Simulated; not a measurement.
A series of calculations on SiH5OBr

**1. Relaxation**

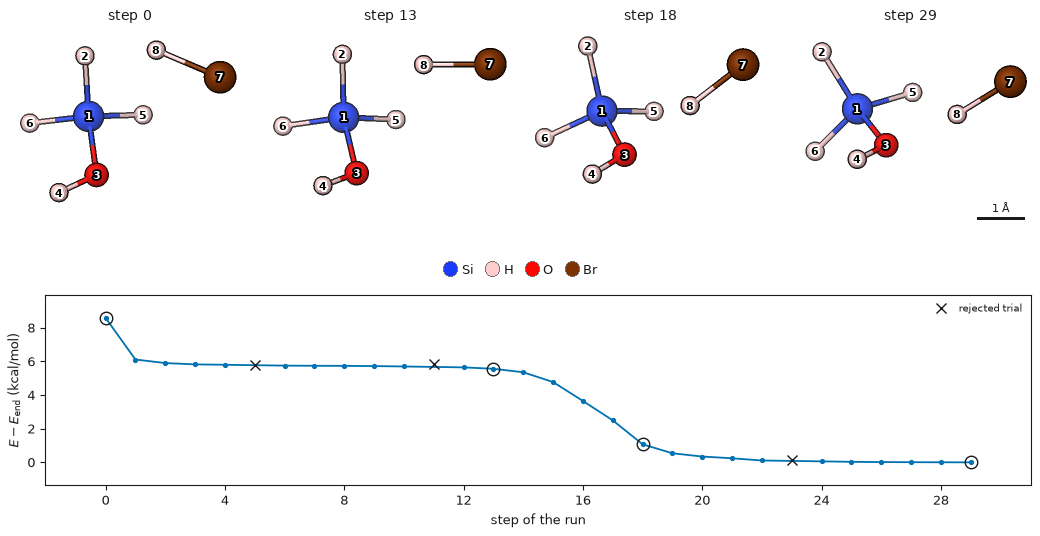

Frames of a relaxation of SiH5OBr, marked on the history of the run. The picture is a ball-and-stick view, seen from a free direction.

The run was meant to prepare an end point of a later path (reaction) calculation, from a guessed geometry; whether the relaxed structure still is that end point isn't judged here.

All numbers below come from an electronic-structure code, RKS r2SCANh-D4/def2-SVP. Settings: no spin polarisation; force threshold 0.03 eV/Å; at most 50 steps.

What happens along the run?

The energy falls by 8.59 kcal/mol in 26 accepted moves (29 points after the start). The largest force component goes from 1.3 to 0.026 eV/Å. The line search rejected the trial steps at points 5, 11, 23 of the run, counted from 0. H8 moves most after the best rigid fit: 1.46 Å. By element the largest moves are H 1.46 Å, O 0.68 Å, Br 0.54 Å, Si 0.36 Å. Among the contacts that change: Si1–Br7 3.517 → 4.247 Å, Br7–H8 1.497 → 1.446 Å, Si1–O3 1.659 → 1.683 Å, Si1–H2 1.476 → 1.491 Å. Among the angles between lasting bonds that change: O3–Si1–H5 109.2° → 105.1°, H2–Si1–H5 108.1° → 110.9°. Among other motions, groups turn about Si1–O3 by about 30°. Cost: 92 s on 2 threads of Arm Neoverse V1, on a shared host, peak memory 0.2 GiB. From step 0 to 13: H8 moves most (0.50 Å), energy −3.03 kcal/mol. From step 13 to 18: H8 moves most (0.86 Å), energy −4.49 kcal/mol. From step 18 to 29: H2 moves most (0.53 Å), energy −1.08 kcal/mol.

```json
{"step": "0", "E − E(0), kcal/mol": "0.00", "largest force component, eV/Å": "1.3457", "note": ""}
{"step": "1", "E − E(0), kcal/mol": "-2.48", "largest force component, eV/Å": "0.3055", "note": ""}
{"step": "2", "E − E(0), kcal/mol": "-2.69", "largest force component, eV/Å": "0.0847", "note": ""}
{"step": "3", "E − E(0), kcal/mol": "-2.77", "largest force component, eV/Å": "0.1020", "note": ""}
{"step": "4", "E − E(0), kcal/mol": "-2.79", "largest force component, eV/Å": "0.1293", "note": ""}
{"step": "5", "E − E(0), kcal/mol": "-2.78", "largest force component, eV/Å": "0.4126", "note": "rejected"}
{"step": "6", "E − E(0), kcal/mol": "-2.84", "largest force component, eV/Å": "0.0513", "note": ""}
{"step": "7", "E − E(0), kcal/mol": "-2.85", "largest force component, eV/Å": "0.0510", "note": ""}
{"step": "8", "E − E(0), kcal/mol": "-2.85", "largest force component, eV/Å": "0.0905", "note": ""}
{"step": "9", "E − E(0), kcal/mol": "-2.87", "largest force component, eV/Å": "0.0907", "note": ""}
{"step": "10", "E − E(0), kcal/mol": "-2.89", "largest force component, eV/Å": "0.0551", "note": ""}
{"step": "11", "E − E(0), kcal/mol": "-2.73", "largest force component, eV/Å": "0.7594", "note": "rejected"}
{"step": "12", "E − E(0), kcal/mol": "-2.94", "largest force component, eV/Å": "0.1280", "note": ""}
{"step": "13", "E − E(0), kcal/mol": "-3.03", "largest force component, eV/Å": "0.2973", "note": ""}
{"step": "14", "E − E(0), kcal/mol": "-3.23", "largest force component, eV/Å": "0.6004", "note": ""}
{"step": "15", "E − E(0), kcal/mol": "-3.81", "largest force component, eV/Å": "0.8430", "note": ""}
{"step": "16", "E − E(0), kcal/mol": "-4.94", "largest force component, eV/Å": "0.8005", "note": ""}
{"step": "17", "E − E(0), kcal/mol": "-6.09", "largest force component, eV/Å": "0.7138", "note": ""}
{"step": "18", "E − E(0), kcal/mol": "-7.51", "largest force component, eV/Å": "0.4434", "note": ""}
{"step": "19", "E − E(0), kcal/mol": "-8.05", "largest force component, eV/Å": "0.2551", "note": ""}
{"step": "20", "E − E(0), kcal/mol": "-8.24", "largest force component, eV/Å": "0.4804", "note": ""}
{"step": "21", "E − E(0), kcal/mol": "-8.35", "largest force component, eV/Å": "0.1818", "note": ""}
{"step": "22", "E − E(0), kcal/mol": "-8.48", "largest force component, eV/Å": "0.1653", "note": ""}
{"step": "23", "E − E(0), kcal/mol": "-8.45", "largest force component, eV/Å": "0.4245", "note": "rejected"}
{"step": "24", "E − E(0), kcal/mol": "-8.53", "largest force component, eV/Å": "0.0935", "note": ""}
{"step": "25", "E − E(0), kcal/mol": "-8.56", "largest force component, eV/Å": "0.0363", "note": ""}
{"step": "26", "E − E(0), kcal/mol": "-8.57", "largest force component, eV/Å": "0.0196", "note": ""}
{"step": "27", "E − E(0), kcal/mol": "-8.58", "largest force component, eV/Å": "0.0267", "note": ""}
{"step": "28", "E − E(0), kcal/mol": "-8.59", "largest force component, eV/Å": "0.0277", "note": ""}
{"step": "29", "E − E(0), kcal/mol": "-8.59", "largest force component, eV/Å": "0.0261", "note": ""}
```

**2. Relaxation**

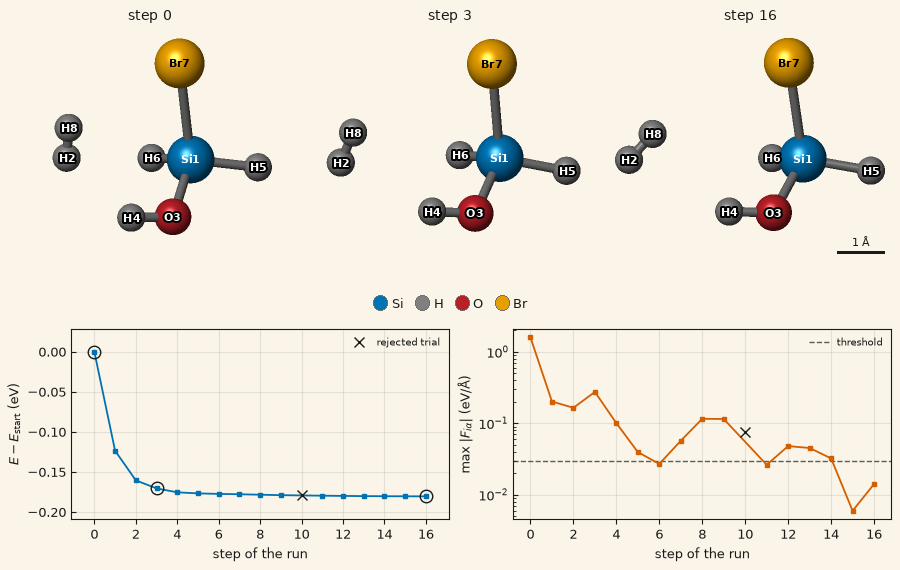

Frames of a relaxation of SiH5OBr, marked on the history of the run. Style: ball-and-stick. Shown at a tilt.

The run was meant to prepare an end point of a later path (reaction) calculation, from a guessed geometry; whether the relaxed structure still is that end point isn't judged here.

All numbers below come from RKS r2SCANh-D4/def2-SVP. Set-up: no spin polarisation; force threshold 0.03 eV/Å; at most 50 steps.

Describe the path.

The atom that moves furthest after the best rigid fit is H2 (0.92 Å). By element the largest moves are H 0.92 Å, Br 0.29 Å, Si 0.27 Å, O 0.14 Å. Some distances before and after: Si1–Br7 2.288 → 2.236 Å, H2–H8 0.717 → 0.758 Å, Si1–H6 1.481 → 1.486 Å. Over 15 accepted moves (16 points after the start) the energy falls by 0.180 eV. Largest force component: 1.6 eV/Å at the start, 0.014 eV/Å at the end. The line search rejected the trial step at point 10 of the run, counted from 0. The forces were under the threshold at step 6 (counted from 0), but the run went on from there. The run took 46 s on 2 threads of Arm Neoverse V1, on a shared host, peak memory 0.2 GiB. From step 0 to 3: H2 moves most (0.57 Å), energy −0.170 eV. From step 3 to 16: H2 moves most (0.41 Å), energy −0.010 eV.

```csv
step,"E − E(0), eV","largest force component, eV/Å",note
0,0.0000,1.5955,
1,-0.1234,0.2020,
2,-0.1603,0.1651,
3,-0.1704,0.2751,
4,-0.1753,0.1006,
5,-0.1766,0.0396,
6,-0.1772,0.0270,
7,-0.1777,0.0571,
8,-0.1782,0.1158,
9,-0.1788,0.1150,
10,-0.1788,0.0756,rejected
11,-0.1795,0.0263,
12,-0.1797,0.0480,
13,-0.1800,0.0451,
14,-0.1801,0.0323,
15,-0.1802,0.0060,
16,-0.1803,0.0141,
```

**3. Path**

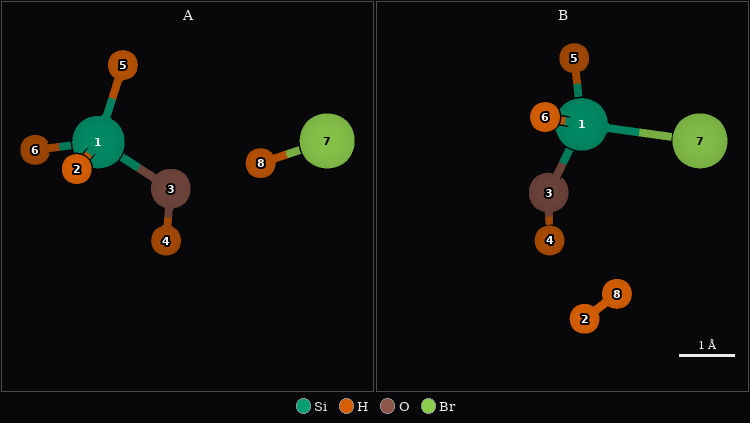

The two relaxed end points of a path for SiH5OBr. A ball-and-stick model, seen at a tilt.

Theory: RKS r2SCANh-D4/def2-SVP.

Set-up: 9 movable images; climbing image; force threshold 0.05 eV/Å; iteration limit 60.

Start:
```xyz
8

Si   -0.3701   -0.3599   -0.0630
H    -0.8634   -0.9256    1.2252
O     1.2711    0.0031    0.0246
H     1.8830   -0.7127    0.2255
H    -1.0362    0.9293   -0.3626
H    -0.6238   -1.3506   -1.1484
Br    1.9835    2.7558    1.6068
H     1.7519    1.5538    0.8366
```

End:
```xyz
8

Si   -0.0722    0.6696   -0.6200
H     1.3071   -1.0210    2.5040
O     1.2454   -0.3170   -0.7053
H     1.5399   -0.7387    0.1080
H    -0.3040    1.1863   -1.9841
H    -1.2644   -0.0196   -0.0622
Br    0.3096    2.4109    0.7294
H     1.2347   -0.2772    2.3749
```

Predict the minimum-energy path and its barrier.

The energy climbs by 36.3 kcal/mol to image 5 and then falls by 50.3 kcal/mol, so the end point sits at −14.0 kcal/mol. Breaking: Br7–H8 (1.45 → 1.85 at the top → 3.28 Å), Si1–H2 (1.49 → 1.71 at the top → 3.81 Å). Forming: H2–H8 (3.62 → 0.92 at the top → 0.76 Å), Si1–Br7 (4.25 → 2.65 at the top → 2.24 Å). The band converged in 23 iterations. The largest component of the band force went from 7.8 to 0.038 eV/Å. The climbing image converged on the top of the path. Its vibrational analysis gives one imaginary mode (771i cm⁻¹), as a transition state must have.

Energies of the converged images:

```
image  path (Å)  E (kcal/mol)
    0      0.00           0.0
    1      0.97           0.3
    2      1.95           4.4
    3      2.92           5.7
    4      3.89           9.7
    5      4.87          36.3
    6      6.13           2.9
    7      7.40         -12.4
    8      8.67         -13.4
    9      9.94         -13.6
   10     11.20         -14.0
```

The geometry at the top of the path:

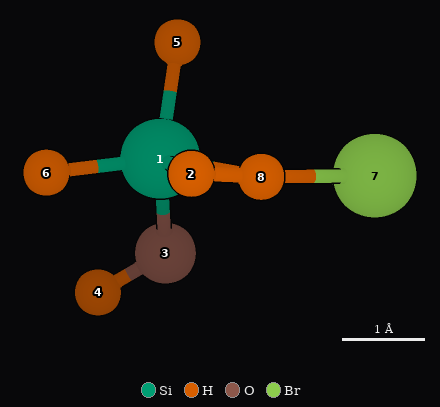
